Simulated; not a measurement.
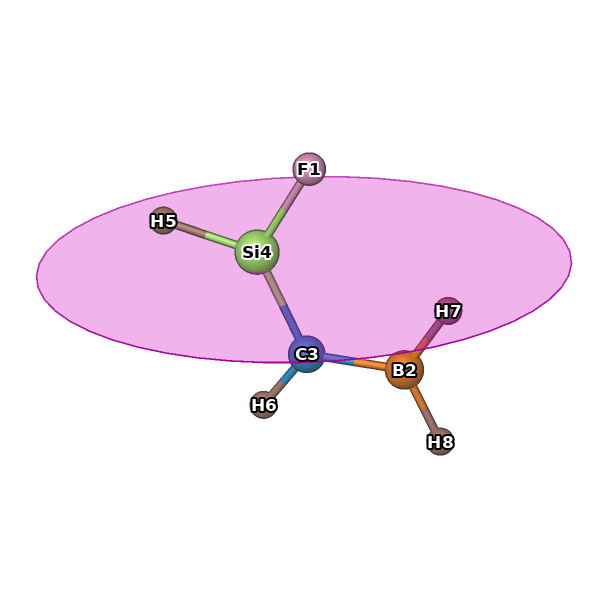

A disc through the centre of mass is drawn in. Depth is shown by fading: the farther an atom, the more it takes the colour of the background. The computed structure is the end point of a PBE-D4/def2-SVP optimisation. No frequency run is at hand to confirm it as a minimum.

Q: Is the plane of the disc a mirror plane of the structure?

A: No. The point group is Cs, with 1 mirror plane, and this plane isn't one of its mirror planes.

The run behind this (8 atoms in its input) needed 11 s (wall time) on 2 threads of Arm Neoverse V2. The host was shared with other jobs. The program was a development build.
